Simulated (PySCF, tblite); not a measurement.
# C4H6O2: tautomers, NMR shifts, electronic excitations, part 3 of 3

tblite 0.8.0 and PySCF 2.14.0. Atoms count from 0. The steps go on from the part before.

## 18. NMR shifts (C4H6O2, C=COC(=C)O): GIAO PBE0/pcSseg-1

What the job is given:

```
{"job": {"kind": "nmr", "xc": "PBE0", "basis": "pcSseg-1", "pop": false}, "charge": 0, "multiplicity": 1}
C      2.322815    -0.015071     0.248583
C      1.047398    -0.085363     0.616311
O      0.105483     0.753398     0.101365
C     -1.186754     0.339430     0.034489
C     -1.604618    -0.931037     0.010594
O     -2.007912     1.392429    -0.029549
H      3.059146    -0.654279     0.735827
H      2.653367     0.681835    -0.524001
H      0.668614    -0.779047     1.375648
H     -2.673545    -1.133987    -0.011509
H     -0.897383    -1.756259    -0.034356
H     -1.482695     2.183567     0.144851
```

Level: GIAO PBE0/pcSseg-1 NMR shielding, non-relativistic, gas phase.

Log:

```text
coarse grid: 10240 points
cycle   1  E = -305.8834820942  dE =  9.753e-01  |g| = 7.460e-01  |ddm| = 3.064e+00
cycle   2  E = -305.8160270101  dE =  6.746e-02  |g| = 9.606e-01  |ddm| = 1.001e+00
cycle   3  E = -305.9874376161  dE = -1.714e-01  |g| = 1.048e-01  |ddm| = 5.980e-01
cycle   4  E = -305.9896330257  dE = -2.195e-03  |g| = 4.890e-02  |ddm| = 1.184e-01
cycle   5  E = -305.9901097337  dE = -4.767e-04  |g| = 1.483e-02  |ddm| = 4.077e-02
cycle   6  E = -305.9901553587  dE = -4.563e-05  |g| = 2.640e-03  |ddm| = 1.119e-02
cycle   7  E = -305.9901567094  dE = -1.351e-06  |g| = 8.980e-04  |ddm| = 2.263e-03
final grid: 99480 points
cycle   8  E = -306.0465330058  dE = -2.231e-05  |g| = 1.182e-02  |ddm| = 2.589e-02
cycle   9  E = -306.0464979550  dE =  3.505e-05  |g| = 1.805e-02  |ddm| = 1.725e-02
cycle  10  E = -306.0465584996  dE = -6.054e-05  |g| = 1.772e-03  |ddm| = 1.158e-02
cycle  11  E = -306.0465592815  dE = -7.819e-07  |g| = 3.333e-04  |ddm| = 1.648e-03
cycle  12  E = -306.0465593016  dE = -2.006e-08  |g| = 1.287e-04  |ddm| = 2.882e-04
cycle  13  E = -306.0465593052  dE = -3.616e-09  |g| = 3.748e-05  |ddm| = 1.103e-04
cycle  14  E = -306.0465593055  dE = -2.885e-10  |g| = 1.299e-05  |ddm| = 3.340e-05
converged SCF energy = -306.0465593055

GIAO shielding tensors (ppm)
atom      isotropic    diamagn.    paramagn.     s11        s22        s33       span
  0 C       82.660     255.722    -173.062    -21.612    106.797    162.796    184.408
  1 C       31.955     255.300    -223.345    -76.222     72.852     99.236    175.458
  2 O      136.045     403.527    -267.482     93.734    107.056    207.346    113.612
  3 C       17.611     251.310    -233.699    -84.863     58.785     78.911    163.773
  4 C      123.848     256.785    -132.937     59.971    141.611    169.961    109.990
  5 O      205.091     389.281    -184.190    165.622    188.041    261.609     95.986
  6 H       26.669      29.018      -2.349     24.494     25.641     29.871      5.378
  7 H       26.263      30.939      -4.676     23.530     24.774     30.486      6.956
  8 H       24.961      31.770      -6.809     22.523     24.114     28.248      5.725
  9 H       27.699      28.727      -1.028     24.855     26.677     31.565      6.710
 10 H       28.203      32.184      -3.981     25.222     27.057     32.330      7.108
 11 H       27.918      32.817      -4.899     21.224     26.319     36.212     14.988
```

Wall time 10 s (1 thread of Arm Neoverse V1, shared host); peak memory 0.65 GiB.

The references, computed at this level on geometries of the same kind, shield at (ppm): ¹H TMS 31.27, ¹³C TMS 184.4, ¹⁷O H2O 334.6. Their shielding less the atom's gives the shift. The references are single molecules in the gas phase, so shifts against H2O, NH3, PH3, H3PO4 or CFCl3 are not on the usual liquid scales and can be off by tens of ppm.

| atoms | environment | σ (ppm) | δ (ppm) | δ scaled to CDCl3 |
| --- | --- | --- | --- | --- |
| C3 | alkene carbon bearing oxygen | 17.6 | 166.8 | 161.5 |
| C1 | alkene carbon bearing oxygen | 32.0 | 152.5 | 147.5 |
| C0 | β carbon of an enol-ether or enamine type C=C | 82.7 | 101.7 | 98.3 |
| C4 | β carbon of an enol-ether or enamine type C=C | 123.8 | 60.6 | 58.3 |
| H8 | hydrogen on an alkene carbon bearing oxygen | 24.96 | 6.31 | 6.19 |
| H7 | hydrogen on a β carbon of an enol-ether or enamine type C=C | 26.26 | 5.00 | 4.96 |
| H6 | hydrogen on a β carbon of an enol-ether or enamine type C=C | 26.67 | 4.60 | 4.57 |
| H9 | hydrogen on a β carbon of an enol-ether or enamine type C=C | 27.70 | 3.57 | 3.60 |
| H11 | hydrogen on an enol oxygen | 27.92 | 3.35 | – |
| H10 | hydrogen on a β carbon of an enol-ether or enamine type C=C | 28.20 | 3.06 | 3.12 |
| O2 | ether oxygen | 136.0 | 198.5 | – |
| O5 | enol oxygen | 205.1 | 129.5 | – |

The scaled column applies a straight-line fit of computed shieldings to shifts measured in CDCl3 (root-mean-square error 0.21 ppm for H, 2.0 ppm for C).

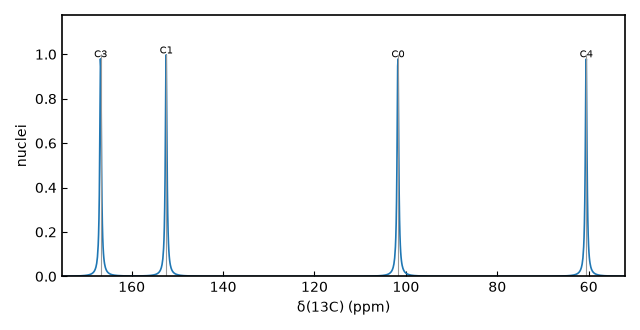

¹³C lines at the computed shifts, without couplings. Lines are broadened to a width of 0.42 ppm (Lorentzian).

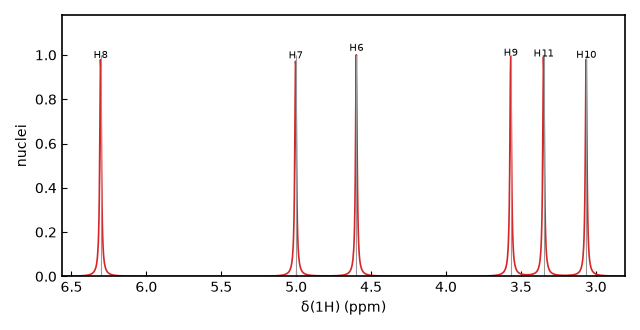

¹H lines at the computed shifts, without couplings. Lines are broadened to a width of 0.01 ppm (Lorentzian).

## 19. Electronic excitations: TDDFT CAM-B3LYP/def2-SVPD

What the job is given:

```
{"job": {"kind": "uv", "xc": "CAM-B3LYP", "basis": "def2-SVPD", "nstates": 6, "ntriplets": 0}, "charge": 0, "multiplicity": 1}
C     -2.300449     0.149065     1.053144
C     -1.308040    -0.443225     0.396638
O     -0.149845     0.235037     0.129731
C      0.840632    -0.409515    -0.539544
C      2.014520     0.499839    -0.730244
O      0.757197    -1.545680    -0.911091
H     -2.216662     1.183123     1.394063
H     -3.217444    -0.403362     1.258604
H     -1.323726    -1.471722     0.028212
H      2.390951     0.832003     0.248199
H      2.801554    -0.027900    -1.279158
H      1.703732     1.399671    -1.280568
```

With the program's defaults for keys left out, this is: TDDFT CAM-B3LYP/def2-SVPD, vertical, gas phase, core orbitals frozen in the response.

Log:

```text
coarse grid: 10240 points
cycle   1  E = -305.8966169873  dE =  9.892e-01  |g| = 8.978e-01  |ddm| = 5.449e+00
cycle   2  E = -305.7140961746  dE =  1.825e-01  |g| = 1.379e+00  |ddm| = 2.754e+00
cycle   3  E = -306.0534330661  dE = -3.393e-01  |g| = 1.682e-01  |ddm| = 1.789e+00
cycle   4  E = -306.0580406361  dE = -4.608e-03  |g| = 6.735e-02  |ddm| = 2.014e-01
cycle   5  E = -306.0588296867  dE = -7.891e-04  |g| = 1.312e-02  |ddm| = 7.089e-02
cycle   6  E = -306.0588663329  dE = -3.665e-05  |g| = 4.580e-03  |ddm| = 2.660e-02
cycle   7  E = -306.0588712945  dE = -4.962e-06  |g| = 1.445e-03  |ddm| = 8.224e-03
final grid: 99480 points
cycle   8  E = -306.1279368938  dE = -2.575e-05  |g| = 3.760e-03  |ddm| = 8.043e-02
cycle   9  E = -306.1279355200  dE =  1.374e-06  |g| = 4.715e-03  |ddm| = 1.022e-02
cycle  10  E = -306.1279400108  dE = -4.491e-06  |g| = 4.402e-04  |ddm| = 5.304e-03
cycle  11  E = -306.1279400446  dE = -3.378e-08  |g| = 1.932e-04  |ddm| = 6.973e-04
cycle  12  E = -306.1279400501  dE = -5.551e-09  |g| = 9.578e-05  |ddm| = 3.646e-04
cycle  13  E = -306.1279400521  dE = -1.935e-09  |g| = 1.198e-05  |ddm| = 1.029e-04
cycle  14  E = -306.1279400521  dE = -3.854e-11  |g| = 4.238e-06  |ddm| = 2.779e-05
converged SCF energy = -306.1279400521

Static polarisability (au): isotropic 58.664, principal 40.642 55.023 80.329

Singlet excitations
state   eV       nm        f      main configurations
  1   5.8476    212.0   0.00103   H-1->L 0.80, H-1->L+3 0.17
  2   6.5365    189.7   0.43556   H->L 0.97
  3   7.1595    173.2   0.04748   H->L+1 0.65, H->L+2 0.31
  4   7.7127    160.8   0.09319   H->L+3 0.95
  5   7.8823    157.3   0.00251   H->L+2 0.57, H->L+1 0.24, H->L+5 0.09
  6   8.0805    153.4   0.00077   H->L+4 0.63, H->L+5 0.29
```

It took 22 s on 1 thread of Arm Neoverse V1, shared host; peak memory 0.78 GiB.

Frontier orbitals and where they lie:

| orbital | eV | atoms |
| --- | --- | --- |
| HOMO−3 | -11.85 | O2 36 %, C1 20 %, H8 12 % |
| HOMO−2 | -11.78 | O5 48 %, C3 16 %, O2 13 % |
| HOMO−1 | -9.93 | O5 67 %, C4 9 %, O2 9 % |
| HOMO | -8.75 | C0 37 %, C1 28 %, O2 19 % |
| LUMO | 0.59 | C3 25 %, O5 18 %, C0 17 % |
| LUMO+1 | 1.27 | C4 25 %, C3 19 %, C1 9 % |
| LUMO+2 | 1.86 | C0 33 %, H7 17 %, C4 9 % |

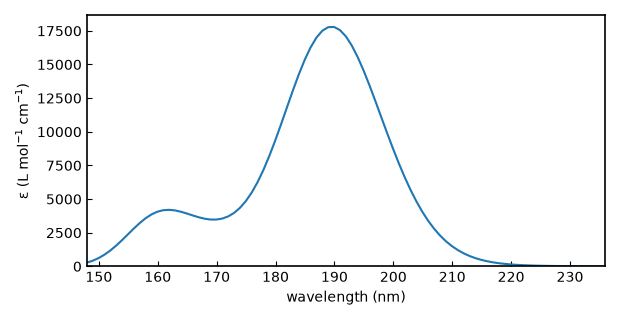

Absorption spectrum: each of the 6 states is a Gaussian band of 0.4 eV half-width at 1/e. Beyond the last state computed it falls off for lack of states.

Ground-state properties from the same run:

| property | computed |
| --- | --- |
| dipole moment (D) | 1.92 |
| polarisability (Å³) | 8.69 |
| HOMO–LUMO gap (eV) | 9.34 |
| −ε(HOMO) (eV) | 8.75 |

## 20. Electronic excitations (C₄H₆O₂, C=COC(=C)O): TDDFT CAM-B3LYP/def2-SVPD

What the job is given:

```
{"job": {"kind": "uv", "xc": "CAM-B3LYP", "basis": "def2-SVPD", "nstates": 6, "ntriplets": 0}, "charge": 0, "multiplicity": 1}
C      2.322815    -0.015071     0.248583
C      1.047398    -0.085363     0.616311
O      0.105483     0.753398     0.101365
C     -1.186754     0.339430     0.034489
C     -1.604618    -0.931037     0.010594
O     -2.007912     1.392429    -0.029549
H      3.059146    -0.654279     0.735827
H      2.653367     0.681835    -0.524001
H      0.668614    -0.779047     1.375648
H     -2.673545    -1.133987    -0.011509
H     -0.897383    -1.756259    -0.034356
H     -1.482695     2.183567     0.144851
```

Method: TDDFT CAM-B3LYP/def2-SVPD, vertical, gas phase, core orbitals frozen in the response.

Log:

```text
coarse grid: 10240 points
cycle   1  E = -305.9095976327  dE =  1.029e+00  |g| = 7.329e-01  |ddm| = 5.218e+00
cycle   2  E = -305.8953443291  dE =  1.425e-02  |g| = 8.187e-01  |ddm| = 1.841e+00
cycle   3  E = -306.0168576987  dE = -1.215e-01  |g| = 6.051e-02  |ddm| = 1.009e+00
cycle   4  E = -306.0174637336  dE = -6.060e-04  |g| = 3.309e-02  |ddm| = 1.085e-01
cycle   5  E = -306.0176817843  dE = -2.181e-04  |g| = 1.001e-02  |ddm| = 4.199e-02
cycle   6  E = -306.0177011495  dE = -1.937e-05  |g| = 2.603e-03  |ddm| = 1.541e-02
cycle   7  E = -306.0177026892  dE = -1.540e-06  |g| = 6.306e-04  |ddm| = 4.240e-03
final grid: 99480 points
cycle   8  E = -306.0855947266  dE = -3.008e-05  |g| = 3.214e-03  |ddm| = 7.610e-02
cycle   9  E = -306.0855944613  dE =  2.653e-07  |g| = 3.631e-03  |ddm| = 1.112e-02
cycle  10  E = -306.0855971130  dE = -2.652e-06  |g| = 5.694e-04  |ddm| = 3.982e-03
cycle  11  E = -306.0855971808  dE = -6.782e-08  |g| = 1.314e-04  |ddm| = 8.129e-04
cycle  12  E = -306.0855971857  dE = -4.880e-09  |g| = 3.834e-05  |ddm| = 4.003e-04
cycle  13  E = -306.0855971860  dE = -3.382e-10  |g| = 1.252e-05  |ddm| = 6.620e-05
converged SCF energy = -306.0855971860

Static polarisability (au): isotropic 61.055, principal 43.585 60.201 79.378

Singlet excitations
state   eV       nm        f      main configurations
  1   6.0189    206.0   0.14508   H->L 0.97
  2   6.1295    202.3   0.04605   H->L+1 0.94
  3   6.8590    180.8   0.06667   H->L+2 0.68, H->L+3 0.21
  4   7.0542    175.8   0.20195   H->L+3 0.41, H->L+4 0.39, H-1->L 0.09
  5   7.1715    172.9   0.01542   H-1->L+1 0.34, H->L+4 0.32, H-1->L+2 0.12
  6   7.3667    168.3   0.30124   H-1->L 0.79
```

Wall time 19 s (1 thread of Arm Neoverse V1, shared host); peak memory 0.78 GiB.

Frontier orbitals and where they lie:

| orbital | eV | atoms |
| --- | --- | --- |
| HOMO−3 | -12.49 | O5 27 %, O2 22 %, C0 16 % |
| HOMO−2 | -11.69 | O2 37 %, O5 21 %, C1 16 % |
| HOMO−1 | -9.09 | C0 31 %, C1 26 %, O2 13 % |
| HOMO | -7.87 | C4 36 %, C3 20 %, O2 12 % |
| LUMO | 1.04 | C0 24 %, C1 23 %, O2 10 % |
| LUMO+1 | 1.17 | O5 18 %, C1 15 %, C3 15 % |
| LUMO+2 | 1.76 | C0 24 %, H6 14 %, O5 14 % |

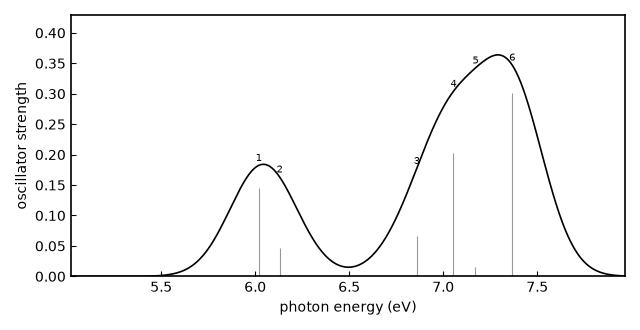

Absorption spectrum from the 6 singlet states computed; above the last one it falls off for lack of states. Lines are broadened to a width of 0.40 eV (Gaussian).

Ground-state properties from the same run:

| property | computed |
| --- | --- |
| dipole moment (D) | 1.52 |
| polarisability (Å³) | 9.05 |
| HOMO–LUMO gap (eV) | 8.91 |
| −ε(HOMO) (eV) | 7.87 |

## 21. Spectra of the species

What the job is given:

```
{"job": {"kind": "ta", "tautomers": ["C=COC(=C)O"], "geom": {"xc": "PBE0", "basis": "def2-SVP", "d3": "d3bj", "grid": 1}, "hess": 1, "level": {"xc": "wB97X", "basis": "def2-TZVP", "d3": "d3bj", "solvents": ["tetrahydrofuran", "acetone"]}, "spectra": true}, "charge": 0, "multiplicity": 1}
C     -2.300449     0.149065     1.053144
C     -1.308040    -0.443225     0.396638
O     -0.149845     0.235037     0.129731
C      0.840632    -0.409515    -0.539544
C      2.014520     0.499839    -0.730244
O      0.757197    -1.545680    -0.911091
H     -2.216662     1.183123     1.394063
H     -3.217444    -0.403362     1.258604
H     -1.323726    -1.471722     0.028212
H      2.390951     0.832003     0.248199
H      2.801554    -0.027900    -1.279158
H      1.703732     1.399671    -1.280568
```

Log:

```text
nmr C=COC(C)=O +0: GIAO PBE0/pcSseg-1 NMR shielding, non-relativistic, gas phase
nmr C=COC(=C)O +0: GIAO PBE0/pcSseg-1 NMR shielding, non-relativistic, gas phase
uv C=COC(C)=O +0: TDDFT CAM-B3LYP/def2-SVPD, vertical, gas phase, core orbitals frozen in the response
uv C=COC(=C)O +0: TDDFT CAM-B3LYP/def2-SVPD, vertical, gas phase, core orbitals frozen in the response
```

Run time: 61 s. Hardware: 1 thread of Arm Neoverse V1, shared host; peak memory 0.78 GiB.

This step only lists the spectra that were run on the species above.

## 22. Single point (C₄H₆O₂): wB97X-D3(BJ)/def2-SVP

Geometry: PBE0-D3(BJ)/def2-SVP.

Settings changed since step 21:

```diff
@@ -1,2 +1,2 @@
-{"job": {"kind": "ta", "tautomers": ["C=COC(=C)O"], "geom": {"xc": "PBE0", "basis": "def2-SVP", "d3": "d3bj", "grid": 1}, "hess": 1, "level": {"xc": "wB97X", "basis": "def2-TZVP", "d3": "d3bj", "solvents": ["tetrahydrofuran", "acetone"]}, "spectra": true}, "charge": 0, "multiplicity": 1}
+{"job": {"kind": "sp", "xc": "wB97X", "basis": "def2-SVP", "d3": "d3bj", "grid": 2}, "charge": 0, "multiplicity": 1}
 C     -2.300449     0.149065     1.053144
```

Log:

```text
coarse grid: 10240 points
cycle   1  E = -306.1188372746  dE =  1.074e+00  |g| = 9.019e-01  |ddm| = 3.538e+00
cycle   2  E = -306.0513055181  dE =  6.753e-02  |g| = 1.151e+00  |ddm| = 1.597e+00
cycle   3  E = -306.2858665908  dE = -2.346e-01  |g| = 1.186e-01  |ddm| = 9.278e-01
cycle   4  E = -306.2881219784  dE = -2.255e-03  |g| = 5.761e-02  |ddm| = 1.165e-01
cycle   5  E = -306.2887596148  dE = -6.376e-04  |g| = 8.863e-03  |ddm| = 4.926e-02
cycle   6  E = -306.2887840368  dE = -2.442e-05  |g| = 3.900e-03  |ddm| = 1.589e-02
cycle   7  E = -306.2887885339  dE = -4.497e-06  |g| = 1.224e-03  |ddm| = 5.667e-03
final grid: 99480 points
cycle   8  E = -306.3460268735  dE = -1.880e-05  |g| = 7.366e-03  |ddm| = 1.981e-02
cycle   9  E = -306.3460254295  dE =  1.444e-06  |g| = 8.142e-03  |ddm| = 1.070e-02
cycle  10  E = -306.3460370099  dE = -1.158e-05  |g| = 4.297e-04  |ddm| = 5.493e-03
cycle  11  E = -306.3460370377  dE = -2.781e-08  |g| = 2.619e-04  |ddm| = 4.617e-04
cycle  12  E = -306.3460370503  dE = -1.256e-08  |g| = 6.412e-05  |ddm| = 2.636e-04
cycle  13  E = -306.3460370513  dE = -9.909e-10  |g| = 1.125e-05  |ddm| = 6.220e-05
converged SCF energy = -306.3460370513
```

Run time: 3.7 s. Hardware: 1 thread of Arm Neoverse V1, shared host; peak memory 0.55 GiB.

Energy -306.346037 Eh. This run belongs to a set with a faulty input, which the set's summary names.

## 23. Single point (C₄H₆O₂ (triplet)): wB97X-D3(BJ)/def2-SVP

Geometry: PBE0-D3(BJ)/def2-SVP, that of another charge or spin state.

What the job is given:

```
{"job": {"kind": "sp", "xc": "wB97X", "basis": "def2-SVP", "d3": "d3bj", "grid": 2}, "charge": 0, "multiplicity": 3}
C      2.322815    -0.015071     0.248583
C      1.047398    -0.085363     0.616311
O      0.105483     0.753398     0.101365
C     -1.186754     0.339430     0.034489
C     -1.604618    -0.931037     0.010594
O     -2.007912     1.392429    -0.029549
H      3.059146    -0.654279     0.735827
H      2.653367     0.681835    -0.524001
H      0.668614    -0.779047     1.375648
H     -2.673545    -1.133987    -0.011509
H     -0.897383    -1.756259    -0.034356
H     -1.482695     2.183567     0.144851
```

Log:

```text
coarse grid: 10240 points
cycle   1  E = -305.8918742757  dE =  1.356e+00  |g| = 5.468e-01  |ddm| = 2.747e+00
cycle   2  E = -305.7525665885  dE =  1.393e-01  |g| = 7.850e-01  |ddm| = 1.398e+00
cycle   3  E = -306.0394343721  dE = -2.869e-01  |g| = 1.335e-01  |ddm| = 9.477e-01
cycle   4  E = -306.0490342985  dE = -9.600e-03  |g| = 7.160e-02  |ddm| = 2.143e-01
cycle   5  E = -306.0530872259  dE = -4.053e-03  |g| = 2.704e-02  |ddm| = 1.096e-01
cycle   6  E = -306.0554684437  dE = -2.381e-03  |g| = 2.490e-02  |ddm| = 8.786e-02
cycle   7  E = -306.0562205079  dE = -7.521e-04  |g| = 2.508e-02  |ddm| = 2.713e-02
cycle   8  E = -306.0528143891  dE =  3.406e-03  |g| = 2.158e-02  |ddm| = 1.472e-01
cycle   9  E = -306.0499390543  dE =  2.875e-03  |g| = 1.709e-02  |ddm| = 2.879e-01
cycle  10  E = -306.0500753184  dE = -1.363e-04  |g| = 5.969e-03  |ddm| = 5.006e-02
cycle  11  E = -306.0501122793  dE = -3.696e-05  |g| = 3.050e-03  |ddm| = 3.177e-02
cycle  12  E = -306.0501072472  dE =  5.032e-06  |g| = 2.017e-03  |ddm| = 2.345e-02
final grid: 99480 points
cycle  13  E = -306.1066161573  dE = -2.188e-05  |g| = 4.985e-03  |ddm| = 1.626e-02
cycle  14  E = -306.1066107632  dE =  5.394e-06  |g| = 6.530e-03  |ddm| = 1.007e-02
cycle  15  E = -306.1066274711  dE = -1.671e-05  |g| = 6.708e-04  |ddm| = 5.386e-03
cycle  16  E = -306.1066279274  dE = -4.563e-07  |g| = 5.265e-04  |ddm| = 1.973e-03
cycle  17  E = -306.1066285279  dE = -6.005e-07  |g| = 3.094e-04  |ddm| = 2.370e-03
cycle  18  E = -306.1066289407  dE = -4.128e-07  |g| = 3.411e-04  |ddm| = 1.388e-03
cycle  19  E = -306.1066282969  dE =  6.438e-07  |g| = 3.155e-04  |ddm| = 2.066e-03
cycle  20  E = -306.1066278643  dE =  4.326e-07  |g| = 1.313e-04  |ddm| = 3.055e-03
cycle  21  E = -306.1066278581  dE =  6.238e-09  |g| = 3.840e-05  |ddm| = 1.136e-03
converged SCF energy = -306.1066278581
```

It took 9.1 s on 1 thread of Arm Neoverse V1, shared host; peak memory 0.55 GiB.

Energy -306.106628 Eh. This run belongs to a set with a faulty input, which the set's summary names.

## 24. Tautomers: wB97X-D3(BJ)/def2-SVP

This step combines the energies above: geometries from PBE0-D3(BJ)/def2-SVP, zero-point and thermal terms from PBE0-D3(BJ)/def2-SVP.

What the job is given:

```
{"job": {"kind": "ta", "tautomers": ["C=COC(=C)O"], "geom": {"xc": "PBE0", "basis": "def2-SVP", "d3": "d3bj", "grid": 1}, "hess": 1, "level": {"xc": "wB97X", "basis": "def2-SVP", "d3": "d3bj"}}, "charge": 0, "multiplicity": 1}
C     -2.300449     0.149065     1.053144
C     -1.308040    -0.443225     0.396638
O     -0.149845     0.235037     0.129731
C      0.840632    -0.409515    -0.539544
C      2.014520     0.499839    -0.730244
O      0.757197    -1.545680    -0.911091
H     -2.216662     1.183123     1.394063
H     -3.217444    -0.403362     1.258604
H     -1.323726    -1.471722     0.028212
H      2.390951     0.832003     0.248199
H      2.801554    -0.027900    -1.279158
H      1.703732     1.399671    -1.280568
```

Output (the driver's rows laid out field by field):

```text
tautomers, wB97X-D3(BJ)/def2-SVP // PBE0-D3(BJ)/def2-SVP

row 1
  formula                 C4H6O2
  charge                  0
  multiplicity            1
  smiles                  C=COC(C)=O
  kept                    yes
  pieces                  1
  point_group             Cs
  electronic              0.0
  enthalpy                0.0
  free_energy             0.0
  share_gas               1.0

row 2
  formula                 C4H6O2
  charge                  0
  multiplicity            1
  smiles                  C=COC(=C)O
  kept                    yes
  pieces                  1
  point_group             C1
  electronic              628.57
  enthalpy                627.98
  free_energy             629.94
  share_gas               4.358e-111
```

It took 13 s on 1 thread of Arm Neoverse V1, shared host; peak memory 0.55 GiB.

Diagnosis: the input is at fault (one of the partners is given too high a spin), so its values are no properties of the molecule.

## 25. Summary of results

What follows sums up all 3 parts.

| quantity | value |
| --- | --- |
| strongest single infrared mode (GFN2-xTB) | 1787 cm⁻¹, 502 km/mol |
| zero-point energy (GFN2-xTB) | 57.3 kcal/mol |
| point group | Cs |
| rotational constants (main isotopes) | 9.45, 2.25, 1.84 GHz |
| ΔH above the first form, form 0 (wB97X-D3(BJ)/def2-TZVP) | 0.0 kJ/mol |
| ΔH above the first form, form 1 (wB97X-D3(BJ)/def2-TZVP) | 117.6 kJ/mol |
| ¹³C shifts against TMS (PBE0/pcSseg-1) | 169.7, 147.9, 100.5, 21.7 ppm |
| ¹H shifts against TMS (PBE0/pcSseg-1, means over atoms taken as alike) | 7.67, 5.05, 4.69, 2.04 ppm |
| ¹⁷O shifts against H2O (PBE0/pcSseg-1) | 446.9, 261.5 ppm |
| lowest singlet (CAM-B3LYP/def2-SVPD) | 5.85 eV (212 nm), f = 0.001 |
| brightest single state of those computed | state 2, 6.54 eV, f = 0.436 |
| runs | 0 failed, 1 ended on unsound input |

The lowest mode is imaginary (24i cm⁻¹), so the xTB geometry is not a minimum. The strongest single mode, at 1787 cm⁻¹, moves mainly C3 and O5. Unscaled tight-binding wavenumbers are off by several per cent, some by more. Its intensities can rank the bands wrongly. Relaxing lowered the energy by 0.028 eV in 3 steps; the close pair that moved most is C0–H7, from 1.073 to 1.090 Å (PBE0/def2-SVP). At wB97X-D3(BJ)/def2-TZVP the ΔH above the first form runs from 0.0 kJ/mol (form 0) to 117.6 kJ/mol (form 1). The most deshielded hydrogen is H8 (hydrogen on an alkene carbon bearing oxygen), at 7.67 ppm: olefinic region. At PBE0/pcSseg-1: The largest span, 700 ppm, is at O5, where the paramagnetic term is -515 ppm. The lowest singlet, at 5.85 eV, is HOMO−1→LUMO 0.80, HOMO−1→LUMO+3 0.17 and is weak; of the 6 states computed, the strongest absorption comes from state 2 at 6.54 eV.
